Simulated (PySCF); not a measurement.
## Electronic structure of C2H2F2O2 in real space

```
atom    x (Å)    y (Å)    z (Å)
   O   0.4054  -1.3473  -1.0162
   C   0.4081  -0.4045  -0.2868
   O   1.4955   0.2066   0.1862
   C  -0.8474   0.2809   0.2638
   F  -1.9330  -0.4040  -0.1093
   F  -0.9226   1.5294  -0.2531
   H   2.2685  -0.2369  -0.1922
   H  -0.8207   0.3569   1.3558
```

Geometry: PBE0-D3(BJ)/def2-TZVP.

Computed with PySCF 2.14.0, PBE0/pcSseg-2, SCF density, gas phase, non-relativistic.

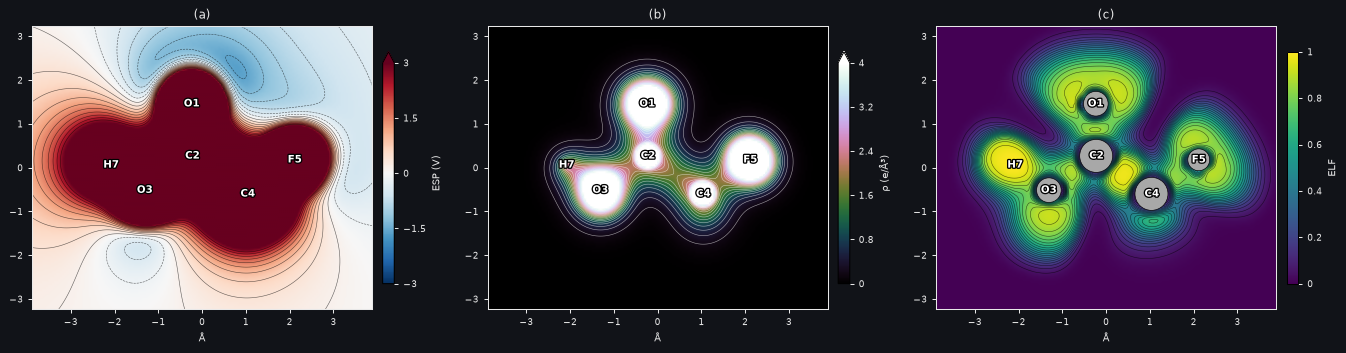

Figure 1. (a) electrostatic potential; (b) total electron density; (c) electron localisation function on the plane of atoms O3, C2 and C4. Grey discs cover the atomic cores in the ELF map.

Interpret the plot.

- The section cuts through O, C, F and H sites.
- C–O (1.19 Å): ρ is about 3.5 e/Å³ halfway; the ELF peaks at about 0.85 between the atoms (a multiple bond).
- C–F (1.34 Å): ρ is about 2.4 e/Å³ halfway; the ELF peaks at about 0.85 between the atoms: a polar covalent bond.
- C–C (1.53 Å): the density is about 1.8 e/Å³ at the midpoint; the ELF peaks at about 1 between the atoms, as expected for a shared electron pair.
- O–H (0.97 Å): the density is about 3.8 e/Å³ at the midpoint; the ELF climbs to about 1 towards the hydrogen, as it does in any bond to H: a covalent bond by its length.
- C–O (1.33 Å): ρ at the midpoint is about 2.5 e/Å³; the ELF peaks at about 0.90 between the atoms, as expected for a polar covalent bond.
- The ELF also peaks beside O3, F5 and O1, away from the bonds: lone-pair regions.
- In this plane, outside the dense part of the molecule, the potential is most negative (−1.6 V) near O1.

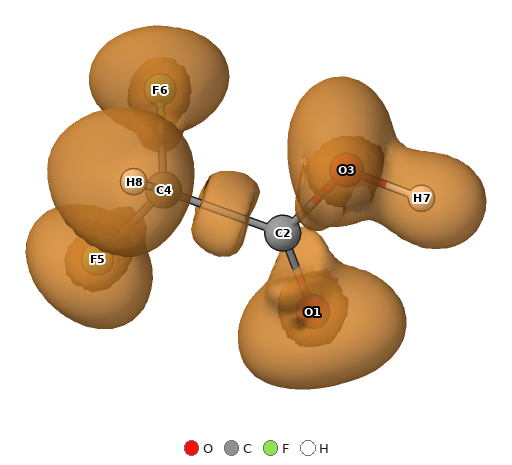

Figure 2. Isosurface of the ELF at 0.75 (orange), seen at a tilt. Core shells and regions of very low density are left out.

Where are the electrons localised?

At this value the surface marks out one region between bonded C–C atoms (shared pairs), one region around a hydrogen nucleus, two regions on F in which the atom's valence shell and bonds are merged, one region on O in which the atom's valence shell and bonds are merged and one joined region spread over several atoms (H, O), in which their bonds and any lone pairs are merged.

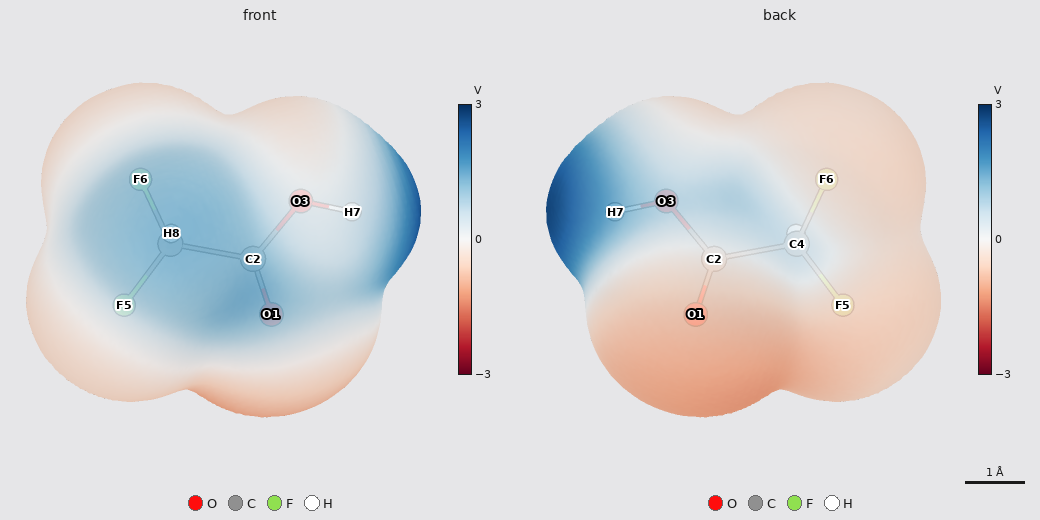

Figure 3. The electrostatic potential painted on the density surface at 0.001 e/bohr³, seen from the front and from behind; the colour scale runs from red (negative) to blue (positive).

Describe the electrostatic potential map.

The most negative region (about −1.3 V) lies over O1, the most positive (about +2.7 V) over H7. O1 is a likely acceptor of a hydrogen bond.

How polar is the molecule by this calculation?

Its dipole moment is 2.78 D.

Run time: the PBE0/pcSseg-2 NMR shielding run behind this (8 atoms in its input) needed 27 s of wall time on one thread of Intel Xeon Platinum 8488C, with a peak memory of 0.83 GiB. The host was shared with other jobs, which can slow a run.
